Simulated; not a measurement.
# Band structure of 1T-ZrSSe bilayer

1T-ZrSSe bilayer; a = 3.694 Å in the plane. The plot shows bands computed with PBE (a plane-wave cutoff of 420 eV and 12 × 12 × 1 k-points). Zero is the top of the valence band.

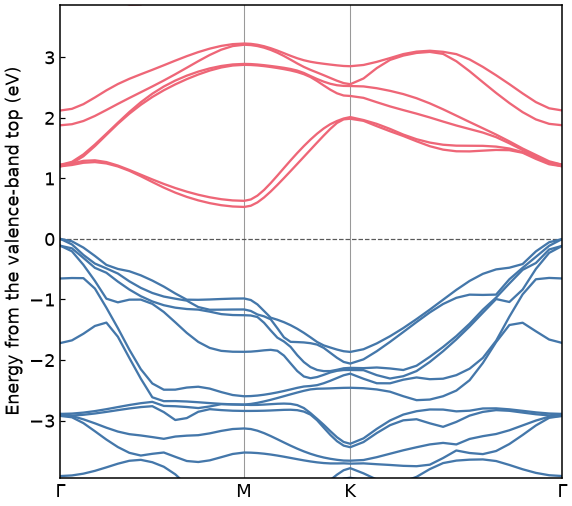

On the lines shown, the highest filled state is at Γ, the lowest empty one at M. That makes an indirect gap of 0.53 eV. Vertical transitions start at 1.20 eV, at Γ. PBE as a rule gives too small a gap, so the measured one is probably larger. Spin–orbit coupling isn't included.

| point | highest filled (eV) | lowest empty (eV) | difference (eV) |
| --- | --- | --- | --- |
| Γ | 0.00 | 1.20 | 1.20 |
| M | −0.98 | 0.53 | 1.51 |
| K | −1.87 | 1.98 | 3.85 |

Cost of the run (SCF, bands and DOS, PBE-D3(BJ), ZrSeS, 6 atoms, k-mesh 12×12×1, cutoff 420 eV): 53 s of wall time on 2 threads of Intel Xeon at 2.50GHz (Skylake/Cascade Lake), shared host.
